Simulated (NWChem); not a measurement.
**Energy and gradient calculation of CH4AlNO**

CH4AlNO, computed with MP2/def2-SVPD, RHF (NWChem 7.3.0).

The geometry comes from this level: PBE0-D4/def2-TZVP.

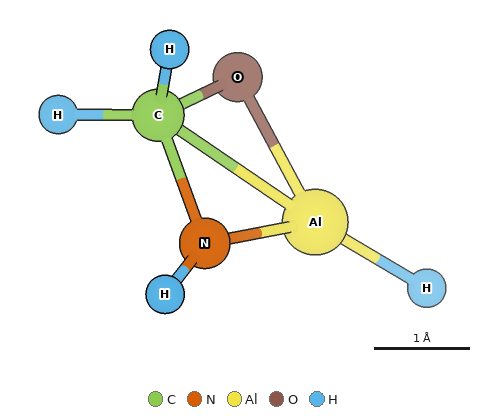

The structure (ball-and-stick view, seen at a tilt). Sticks mark near contacts.

Input
```
start ch4alno
title "CH4AlNO gradient"
memory 2200 mb
charge 0

geometry units angstrom noautosym nocenter noautoz
  C     -0.254000     0.762000    -0.440000
  N      0.576900     0.253100     0.654700
  Al     0.036100    -1.359500     0.209100
  O     -0.820500    -0.429100    -0.975000
  H      0.332400     1.276900    -1.213500
  H     -1.052500     1.431000    -0.090700
  H      1.107700     0.887000     1.221500
  H      0.166000    -2.878600     0.578000
end

basis spherical bse
  * library def2-SVPD
end

scf
  nopen 0
  rhf
  thresh 1e-08
  maxiter 80
  print low
end

mp2
  freeze core 8
  tight
end

task mp2 gradient
```

Machine: 1 thread of Intel Xeon (Granite Rapids), 32 GiB of memory available, shared host.

Launch command:
```bash
nwchem ch4alno.nw > ch4alno.out
```

Log
```
Northwest Computational Chemistry Package (NWChem) 7.3.0
             --------------------------------------------------------

           Job information
           ---------------

    nwchem branch   = 7.3.0
    use scalapack   = T
    input           = ch4alno.nw
    prefix          = ch4alno.
    data base       = ./ch4alno.db
    status          = startup
    nproc           =        1

           Memory information
           ------------------

    heap     =     72089600 doubles =      550.0 Mbytes
    stack    =     72089597 doubles =      550.0 Mbytes
    global   =    144179200 doubles =     1100.0 Mbytes (distinct from heap & stack)
    total    =    288358397 doubles =     2200.0 Mbytes
    verify   = yes
    hardfail = no

           Directory information
           ---------------------

  0 permanent = .
  0 scratch   = .

                                NWChem Input Module
                                -------------------

                                 CH4AlNO gradient
                                 ----------------

 Scaling coordinates for geometry "geometry" by  1.889725989
 (inverse scale =  0.529177249)

                             Geometry "geometry" -> ""
                             -------------------------

 Output coordinates in angstroms (scale by  1.889725989 to convert to a.u.)

  No.       Tag          Charge          X              Y              Z
 ---- ---------------- ---------- -------------- -------------- --------------
    1 C                    6.0000    -0.25400000     0.76200000    -0.44000000
    2 N                    7.0000     0.57690000     0.25310000     0.65470000
    3 Al                  13.0000     0.03610000    -1.35950000     0.20910000
    4 O                    8.0000    -0.82050000    -0.42910000    -0.97500000
    5 H                    1.0000     0.33240000     1.27690000    -1.21350000
    6 H                    1.0000    -1.05250000     1.43100000    -0.09070000
    7 H                    1.0000     1.10770000     0.88700000     1.22150000
    8 H                    1.0000     0.16600000    -2.87860000     0.57800000

      Atomic Mass
      -----------

      C                 12.000000
      N                 14.003070
      Al                26.981540
      O                 15.994910
      H                  1.007825

 Effective nuclear repulsion energy (a.u.)     159.5581483773

            Nuclear Dipole moment (a.u.)
            ----------------------------
        X                 Y               Z
 ---------------- ---------------- ----------------
    -5.7198226222   -26.5436581534    -4.9954906508

            XYZ format geometry
            -------------------
     8
 geometry
 C                    -0.25400000     0.76200000    -0.44000000
 N                     0.57690000     0.25310000     0.65470000
 Al                    0.03610000    -1.35950000     0.20910000
 O                    -0.82050000    -0.42910000    -0.97500000
 H                     0.33240000     1.27690000    -1.21350000
 H                    -1.05250000     1.43100000    -0.09070000
 H                     1.10770000     0.88700000     1.22150000
 H                     0.16600000    -2.87860000     0.57800000

 ==============================================================================
                                internuclear distances
 ------------------------------------------------------------------------------
       center one      |      center two      | atomic units |  angstroms
 ------------------------------------------------------------------------------
    2 N                |   1 C                |     2.76943  |     1.46552
    3 Al               |   2 N                |     3.32264  |     1.75827
    4 O                |   1 C                |     2.68970  |     1.42333
    4 O                |   3 Al               |     3.27392  |     1.73248
    5 H                |   1 C                |     2.07637  |     1.09877
    6 H                |   1 C                |     2.07627  |     1.09871
    7 H                |   2 N                |     1.89429  |     1.00242
    8 H                |   3 Al               |     2.96430  |     1.56864
 ------------------------------------------------------------------------------
                         number of included internuclear distances:          8
 ==============================================================================

 ==============================================================================
                                 internuclear angles
 ------------------------------------------------------------------------------
        center 1       |       center 2       |       center 3       |  degrees
 ------------------------------------------------------------------------------
    2 N                |   1 C                |   4 O                |   102.46
    2 N                |   1 C                |   5 H                |   112.71
    2 N                |   1 C                |   6 H                |   112.71
    4 O                |   1 C                |   5 H                |   109.87
    4 O                |   1 C                |   6 H                |   109.86
    5 H                |   1 C                |   6 H                |   109.05
    1 C                |   2 N                |   3 Al               |    87.41
    1 C                |   2 N                |   7 H                |   120.20
    3 Al               |   2 N                |   7 H                |   152.39
    2 N                |   3 Al               |   4 O                |    80.37
    2 N                |   3 Al               |   8 H                |   143.43
    4 O                |   3 Al               |   8 H                |   136.20
    1 C                |   4 O                |   3 Al               |    89.75
 ------------------------------------------------------------------------------
                            number of included internuclear angles:         13
 ==============================================================================

 Summary of "ao basis" -> "" (spherical)
 ------------------------------------------------------------------------------
       Tag                 Description            Shells   Functions and Types
 ---------------- ------------------------------  ------  ---------------------
 *                         def2-SVPD                  on all atoms

                      Basis "ao basis" -> "ao basis" (spherical)
                      -----
  [basis functions not shown]

 Summary of "ao basis" -> "ao basis" (spherical)
 ------------------------------------------------------------------------------
       Tag                 Description            Shells   Functions and Types
 ---------------- ------------------------------  ------  ---------------------
 C                         def2-SVPD                 8       20   4s2p2d
 N                         def2-SVPD                 8       20   4s2p2d
 Al                        def2-SVPD                10       24   5s3p2d
 O                         def2-SVPD                 9       23   4s3p2d
 H                         def2-SVPD                 4        8   2s2p

                                 NWChem SCF Module
                                 -----------------

                                 CH4AlNO gradient

  ao basis        = "ao basis"
  functions       =   119
  atoms           =     8
  closed shells   =    19
  open shells     =     0
  charge          =   0.00
  wavefunction    = RHF
  input vectors   = atomic
  output vectors  = ./ch4alno.movecs
  use symmetry    = F
  symmetry adapt  = F

 Forming initial guess at       0.0s

 Starting SCF solution at       0.4s

       Final RHF  results
       ------------------

         Total SCF energy =   -411.265460018283
      One-electron energy =   -885.971158961036
      Two-electron energy =    315.147550565405
 Nuclear repulsion energy =    159.558148377347

        Time for solution =     27.0s

                   NWChem MP2 Semi-direct Energy/Gradient Module
                   ---------------------------------------------

                                 CH4AlNO gradient

  Basis functions       =    119
  Molecular orbitals    =    119
  Frozen core           =      8
  Frozen virtuals       =      0
  Active alpha occupied =     11
  Active beta occupied  =     11
  Active alpha virtual  =    100
  Active beta virtual   =    100
  Use MO symmetry       = F
  Use skeleton AO sym   = F

  AO/Fock/Back tols     =   1.0D-11  1.0D-11  1.0D-11

 GA uses MA = F    GA memory limited = T

 Available:
  local mem=  1.26D+08
 global mem=  1.44D+08
 local disk=  0.00D+00
   1 passes of  11:        5242880                     827899                  34362106.
   1 passes of  11: M    126152309           G      144101658           F     120909429.

 Semi-direct pass number   1 of   1  for RHF alpha+beta  at       27.3s
 Done moints_semi at       30.3s
 Done maket at       30.6s
 Done pijab at       30.6s
 Done wijab at       30.6s
 Done lai at       31.0s
 Done nonsep at       40.5s
 Done multipass loop at       40.5s

          -------------------------------------------
          SCF energy                -411.265460018283
          Correlation energy          -0.575770184448
          Singlet pairs               -0.360113867924
          Triplet pairs               -0.215656316523
          Total MP2 energy          -411.841230202731
          -------------------------------------------

          ---------------------------------------------------
                    Spin Component Scaled (SCS) MP2
          Same spin pairs                     -0.143770877682
          Same spin scaling factor             0.333333333333
          Opposite spin pairs                 -0.431999306765
          Opposite spin scaling fact.          1.200000000000
          SCS-MP2 correlation energy          -0.566322794013
          Total SCS-MP2 energy              -411.831782812296
          ---------------------------------------------------

 Start laifock at       40.5s
 Done laifock at       41.8s
                                NWChem CPHF Module
                                ------------------

    scftype = RHF
    nclosed =   19
      nopen =    0
  variables =     1900
  tolerance =   1.0D-06
  max. iter =  100

 SCF residual:    3.0503724035044383E-010

            ----- linear solve (tol: 1.0E-06 prod-acc: 3.3E-14) -----

               iter nbas    rnorm     rnorm-scal   ratio     time
               ---- ---- ----------- ----------- --------- -------
                  1    1  4.1153E-02  2.8547E-01    0.0000    43.8
                  2    2  1.0185E-02  7.0652E-02    0.2475    44.8
                  3    3  3.0071E-03  2.0860E-02    0.2952    45.8
                  4    4  1.2399E-03  8.6009E-03    0.4123    46.9
                  5    5  3.3960E-04  2.3558E-03    0.2739    47.8
                  6    6  1.0243E-04  7.1058E-04    0.3016    48.8
                  7    7  3.0869E-05  2.1413E-04    0.3014    49.8
                  8    8  7.5090E-06  5.2089E-05    0.2433    50.8
                  9    9  2.1046E-06  1.4600E-05    0.2803    51.7
                 10   10  5.7301E-07  3.9749E-06    0.2723    52.7
                 11   11  1.3496E-07  9.3619E-07    0.2355    53.6

 CPHF converged to   9.4D-07 in   11 iters

 Start make_tot_dens at       53.6s
 Done make_tot_dens at       53.6s
                Dipole Moments (a.u.)
                --------------
         Nuclear       SCF       SCF+MP2
       ----------- ----------- -----------
 X      -5.719823    0.532357    0.492576
 Y     -26.543658   -0.096543    0.015906
 Z      -4.995491    0.669130    0.604694

 MP2 RHF      natural orbital occupation numbers

              1
    1    2.0000
    2    2.0000
    3    2.0000
    4    2.0000
    5    2.0000
    6    2.0000
    7    2.0000
    8    2.0000
    9    1.9861
   10    1.9817
   11    1.9770
   12    1.9740
   13    1.9706
   14    1.9672
   15    1.9643
   16    1.9603
   17    1.9544
   18    1.9543
   19    1.9514
   20    0.0338
   21    0.0328
   22    0.0296
   23    0.0279
   24    0.0214
   25    0.0210
   26    0.0168
   27    0.0159
   28    0.0145
   29    0.0141
   30    0.0103
   31    0.0090
   32    0.0090
   33    0.0080
   34    0.0079
   35    0.0075
   36    0.0071
   37    0.0066
   38    0.0057
   39    0.0054
   40    0.0050
   41    0.0044
   42    0.0042
   43    0.0042
   44    0.0041
   45    0.0027
   46    0.0026
   47    0.0026
   48    0.0021
   49    0.0018
   50    0.0018
   51    0.0013
   52    0.0013
   53    0.0012
   54    0.0011
   55    0.0010
   56    0.0009
   57    0.0009
   58    0.0008
   59    0.0008
   60    0.0007
   61    0.0007
   62    0.0007
   63    0.0006
   64    0.0006
   65    0.0006
   66    0.0005
   67    0.0005
   68    0.0005
   69    0.0004
   70    0.0004
   71    0.0004
   72    0.0003
   73    0.0003
   74    0.0003
   75    0.0003
   76    0.0003
   77    0.0002
   78    0.0002
   79    0.0002
   80    0.0002
   81    0.0002
   82    0.0002
   83    0.0001
   84    0.0001
   85    0.0001
   86    0.0001
   87    0.0001
   88    0.0001
   89    0.0001
   90    0.0001
   91    0.0001
   92    0.0001
   93    0.0001
   94    0.0001
   95    0.0001
   96    0.0001
   97    0.0000
   98    0.0000
   99    0.0000
  100    0.0000
  101    0.0000
  102    0.0000
  103    0.0000
  104    0.0000
  105    0.0000
  106    0.0000
  107    0.0000
  108    0.0000
  109    0.0000
  110    0.0000
  111    0.0000
  112    0.0000
  113    0.0000
  114    0.0000
  115   -0.0000
  116   -0.0000
  117   -0.0002
  118   -0.0003
  119   -0.0012

  MP2 natural orbitals output to ./ch4alno.mp2nos

                         mp2 ENERGY GRADIENTS

    atom               coordinates                        gradient
                 x          y          z           x          y          z
   1 C      -0.479990   1.439971  -0.831479    0.000847  -0.010774   0.002544
   2 N       1.090183   0.478290   1.237204   -0.003656  -0.007089  -0.003532
   3 Al      0.068219  -2.569082   0.395142   -0.004949   0.028470  -0.010016
   4 O      -1.550520  -0.810881  -1.842483    0.011186  -0.002205   0.014113
   5 H       0.628145   2.412991  -2.293182   -0.001911  -0.001219   0.002216
   6 H      -1.988937   2.704198  -0.171398    0.002383  -0.001727  -0.001268
   7 H       2.093249   1.676187   2.308300   -0.004075  -0.003710  -0.004516
   8 H       0.313695  -5.439765   1.092262    0.000176  -0.001747   0.000458

                 ----------------------------------------
                 |  Time  |  1-e(secs)   |  2-e(secs)   |
                 ----------------------------------------
                 |  CPU   |       0.01   |       8.89   |
                 ----------------------------------------
                 |  WALL  |       0.01   |       8.89   |
                 ----------------------------------------
 -----------------------
 Task  times  cpu:       63.8s     wall:       63.8s
 Total times  cpu:       63.8s     wall:       63.8s
```

Results in brief

| quantity | value |
| --- | --- |
| outcome | converged |
| total energy | −411.841230 hartree |
| SCF energy | −411.265460 hartree |
| correlation energy | −0.575770 hartree |
| basis functions | 119 |
| largest force | 1.573 eV/Å |
| wall time | 65 s |
| peak memory | 0.48 GiB |
